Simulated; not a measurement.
**CuHO: active-space calculation**

Wanted for CuHO: an active-space calculation. SMILES: [OH][Cu].

All numbers are computed with the Python package of the program. Level of theory: CASSCF/def2-SVP.

### 1 Starting point

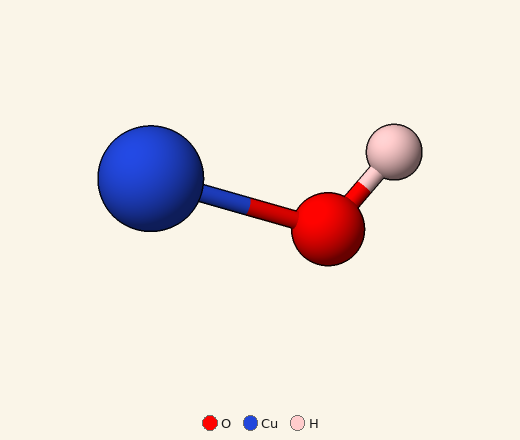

The starting structure, viewed from a chosen angle; oxygen red, copper blue, hydrogen pink.

cuho.xyz, read by the script:

```xyz
3

O    -0.36890   -0.44690   -0.25880
Cu    1.35680   -0.01360    0.74390
H    -0.99880    0.39570   -0.49830
```

### 2 The script

File run_cas.py:

```python
'''Static correlation in CuHO: natural occupations of an active space.'''

import dft as az

SETTINGS = {
    'basis': 'def2-SVP',
}


def main() -> None:
    system = az.Crystal.molecule_from_extxyz('cuho.xyz')

    base = (
        system.calculation()
        .basis(gaussian=SETTINGS['basis'])
        .correlation(active_electrons=2, active_orbitals=2)  # correlation on top of the mean field
    )
    for method in [None]:
        r = (base if method is None else base.correlation(method)).run(threads=1, pin='off').report
        space = r['configurations']
        state = space['states'][0]
        print(method or 'casscf', f'total {r["free_energy_ev"] / 27.211386246:.6f} Ha, active-space state {state["energy"]["hartree"]:.6f} Ha, mean field {r["reference_energy_ev"] / 27.211386246:.6f} Ha')
        print('  determinants', state['n_determinants'], ' natural occupations', [round(n, 3) for n in space['natural_occupations']])


if __name__ == '__main__':
    main()
```

### 3 The run

On the command line:

```
$ python run_cas.py
```

The program printed:

```text
casscf total -1714.058132 Ha, active-space state -1714.058132 Ha, mean field -1714.031351 Ha
  determinants 4  natural occupations [1.964, 0.036]
```

It took 1.9 s on 1 thread of Arm Neoverse V1, shared host; peak memory 0.16 GiB.

### 4 The run's own record

The report of the run holds:

```csv
item,value
SCF cycles in all,16
orbitals,50
total energy (eV),-46641.89788
```

### 5 What came out

| quantity | value |
| --- | --- |
| total energy | -46641.8979 eV |
| natural occupations | 1.964, 0.036 |

What this shows: The natural occupations stay near whole numbers, so one determinant describes the state well. The geometry is a force-field or estimated start, not a minimum of this method, and the basis set is short of its limit. The active space starts as a window about the frontier orbitals and is then optimised, not chosen by chemistry.
